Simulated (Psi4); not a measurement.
## Single-point calculation, with input and output: C₂H₄Si

System: C₂H₄Si (Si(CCH)H3), SMILES [H][Si]([H])([H])C#C.
Method: MN15/def2-TZVP, RKS (Psi4 1.11).

The geometry comes from this level: GFN2-xTB.

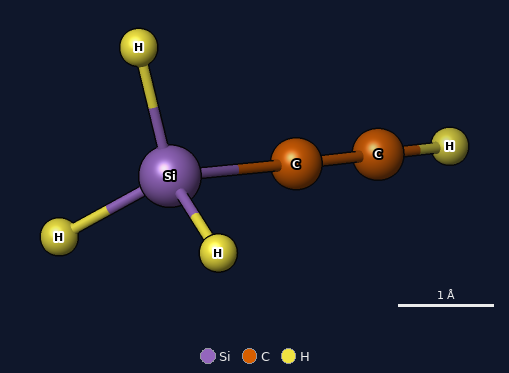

Fig. 1: The structure (ball-and-stick view, seen at a tilt).

Input (run.py):
```python
import psi4

psi4.set_memory(1600000000)
psi4.set_num_threads(1)
psi4.set_output_file('output.dat', False)

geom = psi4.geometry("""
0 1
Si    -0.00247554     0.00582036    -2.06178569
C     -0.01691305     0.00257003     1.43105180
C      0.00000000    -0.00899510     3.70267268
H      0.01181079    -0.01757445     5.69145824
H      2.63395696     0.01436192    -2.90571848
H     -1.32050282     2.27993567    -2.92760151
H     -1.30585744    -2.27613732    -2.93009595
units bohr
symmetry c1
""")

psi4.set_options({
    'basis': 'def2-TZVP',
    'puream': True,
    'scf_type': 'pk',
    'dft_radial_points': 35,
    'dft_spherical_points': 110,
})

e_tot, wfn = psi4.energy("mn15", return_wfn=True)
print(f'total energy {e_tot:.8f} hartree = {e_tot * 27.211386:.5f} eV')
```

Launch command:
```bash
python run.py
```

Output:
```
Psi4 1.11 release

   => Loading Basis Set <=

    Name: DEF2-TZVP
    Role: ORBITAL
    Keyword: BASIS

         ---------------------------------------------------------
                                   SCF
                              RKS Reference
                        1 Threads,   1525 MiB Core
         ---------------------------------------------------------

  ==> Geometry <==

    Molecular point group: c1
    Full point group: C1

    Geometry (in Bohr), charge = 0, multiplicity = 1:

       Center              X                  Y                   Z               Mass
    ------------   -----------------  -----------------  -----------------  -----------------
         SI           0.002035498137     0.004279062349    -2.076538364060    27.976926534650
         C           -0.012402011863     0.001028732349     1.416299125940    12.000000000000
         C            0.004511038137    -0.010536397651     3.687920005940    12.000000000000
         H            0.016321828137    -0.019115747651     5.676705565940     1.007825032230
         H            2.638467998137     0.012820622349    -2.920471154060     1.007825032230
         H           -1.315991781863     2.278394372349    -2.942354184060     1.007825032230
         H           -1.301346401863    -2.277678617651    -2.944848624060     1.007825032230

  Running in c1 symmetry.

  Rotational constants: A =      2.87609  B =      0.15972  C =      0.15971 [cm^-1]
  Rotational constants: A =  86222.87281  B =   4788.16261  C =   4788.03003 [MHz]
  Nuclear repulsion =   82.929912510301094

  Charge       = 0
  Multiplicity = 1
  Electrons    = 30
  Nalpha       = 15
  Nbeta        = 15

  ==> Algorithm <==

  SCF Algorithm Type is PK.
  DIIS enabled.
  MOM disabled.
  Fractional occupation disabled.
  Guess Type is SAD.
  Energy threshold   = 1.00e-06
  Density threshold  = 1.00e-06
  Integral threshold = 1.00e-12

  ==> Primary Basis <==

  Basis Set: DEF2-TZVP
    Blend: DEF2-TZVP
    Number of shells: 51
    Number of basis functions: 123
    Number of Cartesian functions: 138
    Spherical Harmonics?: true
    Max angular momentum: 3

  ==> DFT Potential <==

   => LibXC <=

    Version 7.1.2

   => Composite Functional: MN15 <=

   MN15 Hybrid Meta-GGA Exchange-Correlation Functional

    Deriv               =              1
    GGA                 =           TRUE
    Meta                =           TRUE

    Exchange Hybrid     =           TRUE
    MP2 Hybrid          =          FALSE

   => Exchange Functionals <=

    1.0000   XC_HYB_MGGA_X_MN15

   => Exact (HF) Exchange <=

    0.4400               HF

   => Correlation Functionals <=

    1.0000   XC_MGGA_C_MN15

   => LibXC Density Thresholds  <==

    XC_MGGA_C_MN15:  1.00E-15
    XC_HYB_MGGA_X_MN15:  1.00E-15

   => Molecular Quadrature <=

    Radial Scheme          =       TREUTLER
    Pruning Scheme         =           NONE
    Nuclear Scheme         =       TREUTLER

    Blocking Scheme        =         OCTREE
    BS radius alpha        =              1
    Pruning alpha          =              1
    Radial Points          =             35
    Spherical Points       =            110
    Total Points           =          26365
    Total Blocks           =            264
    Max Points             =            251
    Max Functions          =            122
    Weights Tolerance      =       1.00E-15

  ==> Integral Setup <==

  Using in-core PK algorithm.
   Calculation information:
      Number of atoms:                   7
      Number of AO shells:              51
      Number of primitives:             91
      Number of atomic orbitals:       138
      Number of basis functions:       123

      Integral cutoff                 1.00e-12
      Number of threads:                 1

  Performing in-core PK
  Using 58163502 doubles for integral storage.
  We computed 794057 shell quartets total.
  Whereas there are 879801 unique shell quartets.

  ==> DiskJK: Disk-Based J/K Matrices <==

    J tasked:                  Yes
    K tasked:                  Yes
    wK tasked:                  No
    Memory [MiB]:             1029
    Schwarz Cutoff:          1E-12

  Cached 50.0% of DFT collocation blocks in 0.101 [GiB].

  Minimum eigenvalue in the overlap matrix is 2.5098398825E-05.
  Reciprocal condition number of the overlap matrix is 4.1504001818E-06.
    Using symmetric orthogonalization.

  ==> Pre-Iterations <==

  SCF Guess: Superposition of Atomic Densities via on-the-fly atomic UHF (no occupation information).

   -------------------------
    Irrep   Nso     Nmo
   -------------------------
     A        123     123
   -------------------------
    Total     123     123
   -------------------------

  ==> Iterations <==

                        Total Energy        Delta E     RMS |[F,P]|

   @RKS iter SAD:  -367.09791730011779   -3.67098e+02   0.00000e+00
   @RKS iter   1:  -367.69479650083622   -5.96879e-01   5.24806e-03 DIIS/ADIIS
   @RKS iter   2:  -367.72862020426680   -3.38237e-02   4.50743e-03 DIIS/ADIIS
   @RKS iter   3:  -367.88437168386332   -1.55751e-01   8.66899e-04 DIIS/ADIIS
   @RKS iter   4:  -367.88822744990836   -3.85577e-03   4.49524e-04 DIIS/ADIIS
   @RKS iter   5:  -367.88965582097637   -1.42837e-03   1.15377e-04 DIIS/ADIIS
   @RKS iter   6:  -367.88974762525686   -9.18043e-05   7.95167e-06 DIIS
   @RKS iter   7:  -367.88974815998552   -5.34729e-07   1.28142e-06 DIIS
   @RKS iter   8:  -367.88974818188001   -2.18945e-08   2.37625e-07 DIIS
  Energy and wave function converged.

  ==> Post-Iterations <==

   Electrons on quadrature grid:
      Ntotal   =   30.0003065078 ; deviation = 3.065e-04

    Orbital Energies [Eh]
    ---------------------

    Doubly Occupied:

       1A    -65.294387     2A    -10.049750     3A    -10.036189
       4A     -5.170150     5A     -3.690819     6A     -3.689467
       7A     -3.689449     8A     -0.796597     9A     -0.623536
      10A     -0.569907    11A     -0.440218    12A     -0.406731
      13A     -0.406719    14A     -0.331066    15A     -0.330988

    Virtual:

      16A      0.020690    17A      0.020759    18A      0.046383
      19A      0.093054    20A      0.101675    21A      0.101971
      22A      0.128750    23A      0.171228    24A      0.200304
      25A      0.200324    26A      0.242893    27A      0.243037
      28A      0.246010    29A      0.282604    30A      0.345143
      31A      0.345223    32A      0.360047    33A      0.360134
      34A      0.388536    35A      0.427524    36A      0.427749
      37A      0.429494    38A      0.480655    39A      0.531833
      40A      0.532072    41A      0.570851    42A      0.634598
      43A      0.675489    44A      0.675759    45A      0.732444
      46A      0.837635    47A      0.839144    48A      0.885862
      49A      0.887620    50A      0.904668    51A      0.906202
      52A      0.938267    53A      0.938913    54A      0.984730
      55A      1.052161    56A      1.052487    57A      1.112187
      58A      1.113528    59A      1.129241    60A      1.158931
      61A      1.252448    62A      1.253763    63A      1.329324
      64A      1.330081    65A      1.343439    66A      1.405522
      67A      1.468313    68A      1.468349    69A      1.599103
      70A      1.600184    71A      1.627539    72A      1.656680
      73A      1.657589    74A      1.679241    75A      1.830063
      76A      1.831477    77A      1.866036    78A      1.956242
      79A      1.964118    80A      1.965494    81A      2.045431
      82A      2.150114    83A      2.237530    84A      2.238651
      85A      2.321584    86A      2.329090    87A      2.329550
      88A      2.418539    89A      2.481914    90A      2.488132
      91A      2.523909    92A      2.524260    93A      2.598049
      94A      2.700593    95A      2.701957    96A      2.703082
      97A      2.799381    98A      2.800197    99A      2.839211
     100A      2.872472   101A      2.881861   102A      2.913895
     103A      2.914202   104A      3.026125   105A      3.027114
     106A      3.100164   107A      3.100665   108A      3.326573
     109A      3.538355   110A      3.540776   111A      3.654888
     112A      3.655378   113A      4.110165   114A      4.492635
     115A      4.493061   116A      4.586829   117A      5.135875
     118A      5.952581   119A      5.952647   120A      6.414917
     121A     11.185265   122A     21.325004   123A     21.952996

    Final Occupation by Irrep:
              A
    DOCC [    15 ]
    NA   [    15 ]
    NB   [    15 ]

  @RKS Final Energy:  -367.88974818188001

   => Energetics <=

    Nuclear Repulsion Energy =             82.9299125103010937
    One-Electron Energy =                -670.0780973506213058
    Two-Electron Energy =                 238.1644417049262188
    DFT Exchange-Correlation Energy =     -18.9060050464859870
    Empirical Dispersion Energy =           0.0000000000000000
    VV10 Nonlocal Energy =                  0.0000000000000000
    Total Energy =                       -367.8897481818800088

Computation Completed

Properties will be evaluated at   0.000000,   0.000000,   0.000000 [a0]

Properties computed using the SCF density matrix

 Multipole Moments:

 ------------------------------------------------------------------------------------
     Multipole            Electronic (a.u.)      Nuclear  (a.u.)        Total (a.u.)
 ------------------------------------------------------------------------------------

 L = 1.  Multiply by 2.5417464519 to convert [e a0] to [Debye]
 Dipole X            :         -0.0150722            0.0186028            0.0035306
 Dipole Y            :         -0.0000005           -0.0027185           -0.0027190
 Dipole Z            :          1.6661348           -1.5771907            0.0889441
 Magnitude           :                                                    0.0890557

 ------------------------------------------------------------------------------------

	total time  =          8 seconds =       0.13 minutes
```

Standard output:
```
total energy -367.88974818 hartree = -10010.78994 eV
```

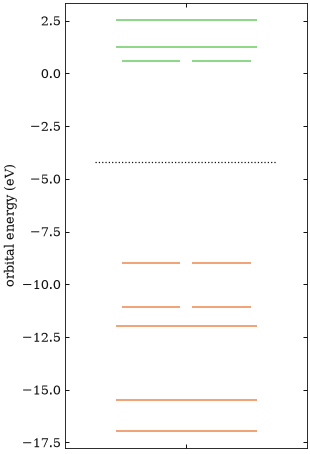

Fig. 2: Orbital energies near the frontier; the dotted line parts filled from empty levels, and levels within 0.02 eV of each other stand side by side. Highest filled −9.01 eV, lowest empty 0.56 eV, 9.57 eV apart.

Key numbers:

- outcome: converged
- total energy: −367.889748 hartree
- basis functions: 123
- HOMO: −9.01 eV
- LUMO: 0.56 eV
- dipole moment: 0.23 D
- hardware: 1 thread of Intel Xeon (Granite Rapids), 64 GiB of memory available, shared host
- wall time: 8.7 s
- peak memory: 0.74 GiB
